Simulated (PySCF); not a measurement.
## Electronic structure of C$_{2}$H$_{13}$N$_{2}$PSi$_{2}$ in real space

```xyz
20

N    -1.8133    1.7433   -0.4165
Si   -1.3548    0.1104   -0.0456
N    -2.3337   -0.5814    1.2040
P    -1.6082   -0.9350   -2.0231
C     0.4571   -0.1022    0.5280
C     1.4364    0.1523   -0.6157
Si    3.2463   -0.1286   -0.1134
H    -1.6223    2.1007   -1.3388
H    -1.6737    2.4678    0.2698
H    -2.1698   -0.2986    2.1569
H    -3.3247   -0.6616    1.0409
H    -2.9382   -1.2477   -1.8240
H    -1.1936   -2.1643   -1.5471
H     0.6113   -1.1070    0.9211
H     0.6660    0.5875    1.3470
H     1.1775   -0.5045   -1.4521
H     1.3033    1.1728   -0.9825
H     4.1280    0.1914   -1.2376
H     3.4295   -1.5261    0.2849
H     3.5718    0.7416    1.0214
```

Geometry: GFN2-xTB.

These are results of PBE0/pcSseg-1, SCF density, gas phase, non-relativistic in PySCF 2.14.0, not measurements.

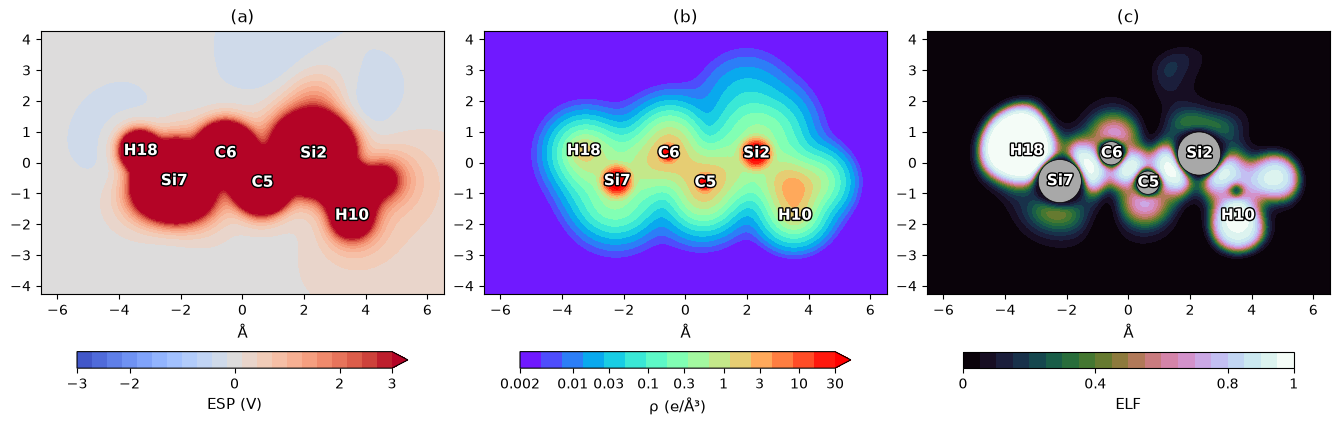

Figure 1. (a) molecular electrostatic potential; (b) electron density; (c) ELF on the plane of atoms C6, Si7 and H18. Grey discs cover the atomic cores in the ELF map.

Q: What does the map show?

A: The section cuts through Si, C and H sites. C–C (1.53 Å): ρ is about 1.6 e/Å³ halfway; the ELF peaks at about 0.95 between the atoms, as expected for localised, covalent bonding. C–Si (1.90 Å): ρ at the midpoint is about 0.92 e/Å³; the ELF peaks at about 0.95 between the atoms; localised, covalent bonding. In this plane, outside the dense part of the molecule, the potential is most negative (−0.3 V) near P4, which lies off the plane.

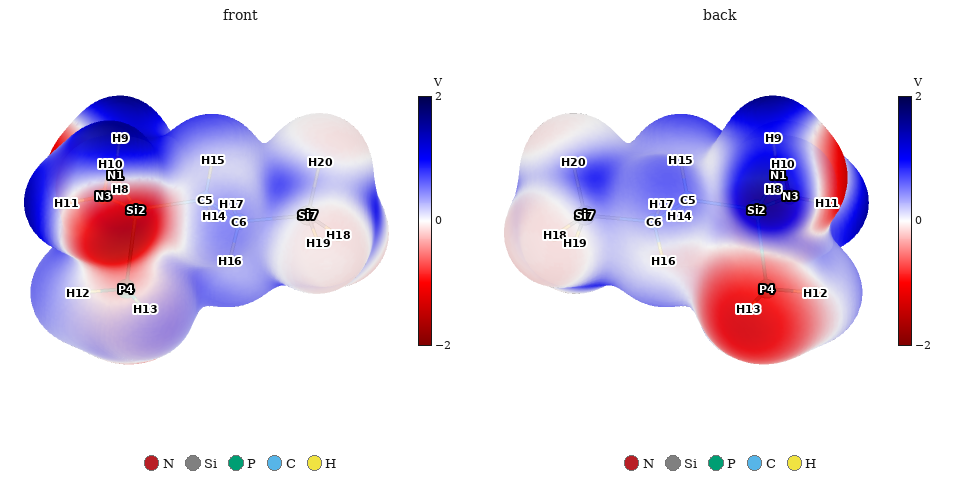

Figure 2. The electrostatic potential painted on the density surface at 0.002 e/bohr³, seen from the front and from behind; red is negative and blue positive.

Q: Where is the surface potential most negative and most positive?

A: The most negative region (about −1.4 V, or −32 kcal/mol for a unit charge) lies over N3, the most positive (about +1.6 V, or +37 kcal/mol for a unit charge) over H9 and H10. N3 is a likely acceptor of a hydrogen bond.

Q: How polar is the molecule by this calculation?

A: Its dipole moment is 2.33 D.

Timing: the PBE0/pcSseg-1 NMR shielding run behind this (20 atoms in its input) took 88 s on one thread of Arm Neoverse N1, with a peak memory of 0.92 GiB. The host was shared with other jobs.
